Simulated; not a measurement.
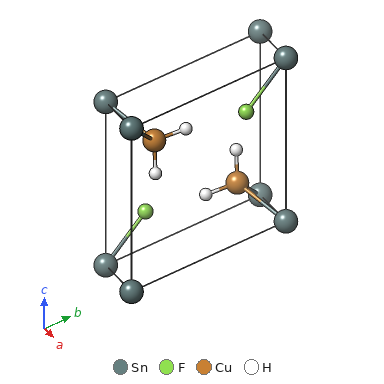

We look at a ball-and-stick model of the crystal slightly off an axis. One simulation cell is framed, with atoms on its boundary repeated.

```
CELL_PARAMETERS angstrom
0.00000 3.38171 0.00000
5.56540 -1.69086 0.00000
1.42104 0.00000 -5.05114
ATOMIC_POSITIONS crystal
Sn 0.00000 0.00000 0.00000
F 0.88120 0.76240 0.75370
F 0.11880 0.23760 0.24630
Cu 0.60670 0.21340 0.77060
Cu 0.39330 0.78660 0.22940
H 0.61000 0.22000 0.56600
H 0.39000 0.78000 0.43400
H 0.70100 0.40200 0.77620
H 0.29900 0.59800 0.22380
```

All computed values are from the program, DFT, PAW plane waves, PBE. Settings: E_cut = 420 eV, k-point mesh 6×6×4, Gaussian smearing of 0.072 eV, no spin polarisation. The pressure of the cell is 67 GPa.

> What charge does Bader's analysis assign to each element?

Cu -0.11 e; Sn +1.00 e; H +0.13 to +0.19 e; F -0.70 e.

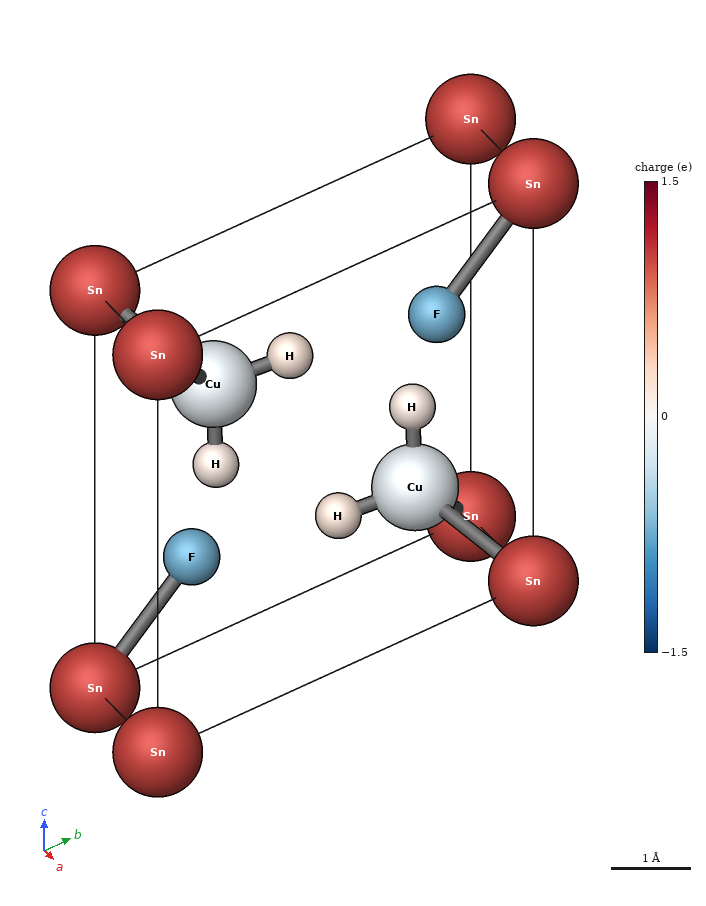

The atoms coloured by those charges.

The model is a generated cell, made by putting these elements into a known structure type (the compound may or may not exist in this form); its atoms and cell weren't optimised. A calculation with the program used it as input.

At this level of theory the cell isn't at rest (compressed, at 67 GPa and force components up to 17.8 eV/Å), so its distances can differ from those at equilibrium, the more so the softer the solid.

Timing: the run behind this (9 atoms in its input) needed 4.4 min of wall time on one thread (processor not recorded). The program was a development build.
